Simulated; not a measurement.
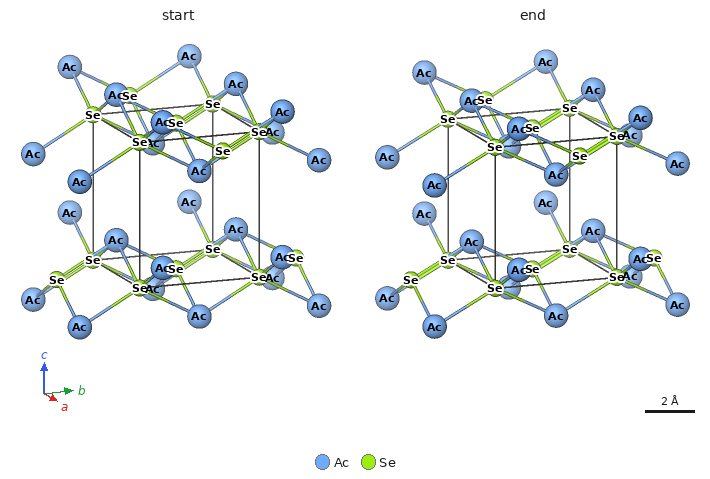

The structure of solid AcSe (built on the PbO type) before (left) and after (right) a relaxation, at one scale.

Style: ball-and-stick. Shown: the cell of the calculation, slightly off an axis.

These are results of an electronic-structure code, DFT PBEsol, scalar-relativistic, plane waves, PAW, not measurements.

Input file:
```yaml
crystal:
  lattice:
    - [5.282825063, 0.0, 0.0]
    - [0.0, 5.282825063, 0.0]
    - [0.0, 0.0, 6.158131843]
  atoms:
    - { symbol: Ac, position: [0.5, 0.0, 0.2330525899] }
    - { symbol: Ac, position: [0.0, 0.5, 0.7669474101] }
    - { symbol: Se, position: [0.0, 0.0, 0.0] }
    - { symbol: Se, position: [0.5, 0.5, 0.0] }
basis:
  ecutwfc: 600
  ecutrho_ratio: 5
kpoints:
  mp_grid: { grid: [6, 6, 6] }
hamiltonian:
  xc: pbesol
scf:
  occupations: { method: gaussian, width: 0.05 }
output:
  forces: true
  stress: true
  eigenvalues: true
relax:
  f_tol: 0.01
  max_steps: 40
  cell: { stress_tol: 0.1, fix: [volume] }
```

Question: Summarise the run.

Answer: Over 5 accepted moves (6 points after the start) the energy falls by 0.9 meV per atom. Largest force component: 0.031 eV/Å at the start, 0.0002 eV/Å at the end. The pressure goes from −0.09 to −0.58 GPa. The SCF was repeated once at an unchanged geometry on a basis and grid sized afresh for the cell, which shifted the energy by less than 0.05 meV per atom at most. The largest moves relative to the cell, 0.010 Å, are those of Ac1 and Ac2. Ac2 goes along +c. Se stays in place. The drawn cell changes at constant volume: a = b 5.283 → 5.366 Å (+1.6 %), c 6.158 → 5.969 Å (−3.1 %). Some distances before and after: Ac1–Se3 3.006 → 3.017 Å. Among the angles between lasting bonds that change: Se3–Ac1–Se3 123.0° → 125.5°, Ac1–Se3–Ac1 123.0° → 125.5°. The space group stays P4/nmm (No. 129). The run took of the order of 5 core-minutes on a shared host.
